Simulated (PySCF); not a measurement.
AlH6NO3Si

Input

```
{"job": {"kind": "nmr", "xc": "PBE0", "basis": "pcSseg-2"}, "charge": 0, "multiplicity": 1}
O     -0.948556     0.793775    -1.822790
Al     0.117908     1.418182    -0.659998
O      0.512065     3.065902    -0.691410
O      0.752297     0.359964     0.498547
Si     0.684586    -1.225494     0.985253
N     -0.806130    -2.023663     0.653628
H     -1.328733     1.333738    -2.517277
H      1.112189     3.484567    -0.073203
H      0.882588    -1.259796     2.461782
H      1.761678    -1.969355     0.269623
H     -1.079154    -2.177871    -0.311918
H     -1.621155    -1.827356     1.224006
```

Command:

```sh
OMP_NUM_THREADS=1 python cluster_run.py task.json out
```

Geometry: PBE0-D3(BJ)/def2-SVP.

Level of theory: PySCF, PBE0/pcSseg-2, SCF density, gas phase, non-relativistic.

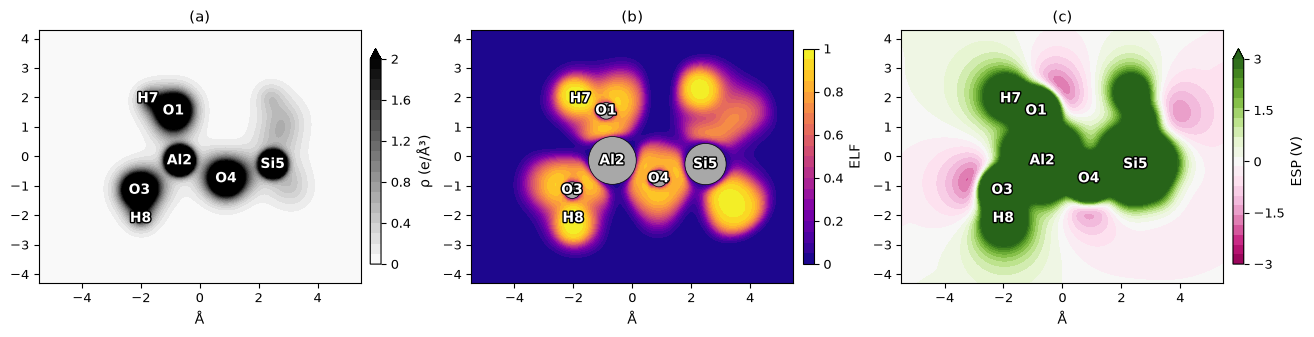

Figure 1. (a) electron density; (b) ELF; (c) electrostatic potential on the plane of atoms O3, Al2 and O4. Grey discs cover the atomic cores in the ELF map.

**Interpret the plot.**

- The plane passes through O, Al, Si and H nuclei.
- Si–O (1.66 Å): ρ at the midpoint is about 1.1 e/Å³; the ELF peaks at about 0.85 between the atoms, as expected for a shared but strongly polarised pair.
- Al–O (1.69 Å): the density is about 0.92 e/Å³ at the midpoint; the ELF peaks at about 0.85 in the valence shell of O, 0.6 Å from its nucleus, and is about 0.45 at the midpoint.
- O–H (0.96 Å): ρ at the midpoint is about 3.8 e/Å³; the ELF climbs to about 1 towards the hydrogen, as it does in any bond to H (a covalent bond by its length).
- The ELF also peaks beside O4, O3 and O1, away from the bonds: lone-pair regions.
- In this plane, outside the dense part of the molecule, the potential is most negative (−1.9 V) near O3.

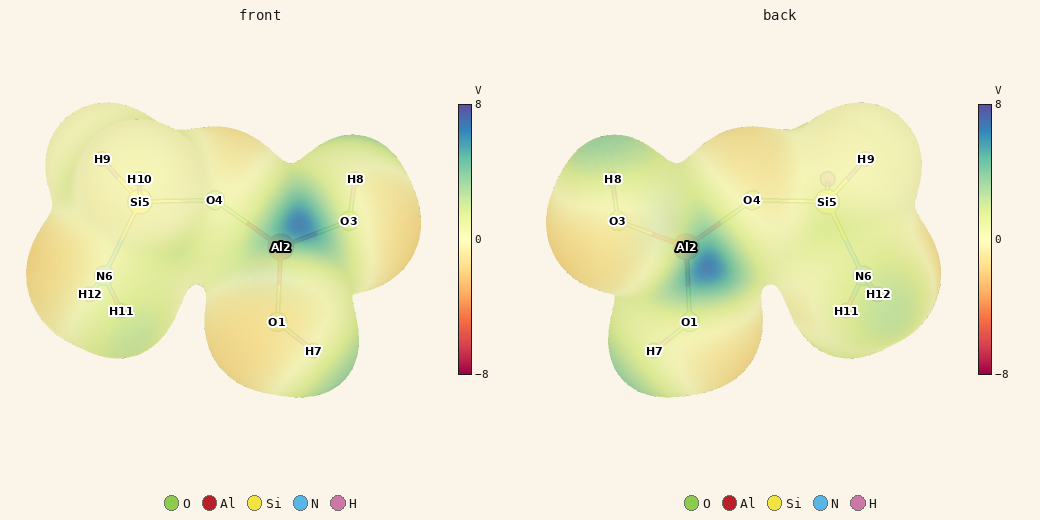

Figure 2. The electrostatic potential painted on the density surface at 0.004 e/bohr³, seen from the front and from behind; red is negative and blue positive.

**Which sites attract a positive test charge, and which a negative one?**

A positive charge is drawn to the negative regions and a negative charge to the positive ones. The most negative region (about −1.6 V) lies over O3 and N6, the most positive (about +6.1 V) over Al2.

**What dipole moment does the calculation give?**

Its dipole moment is 1.49 D.

Time and hardware: the PBE0/pcSseg-2 NMR shielding run behind this (12 atoms in its input) took 53 s of wall time on one thread of Intel Xeon Platinum 8488C, with a peak memory of 1.2 GiB. The host was shared, so the time is rough.
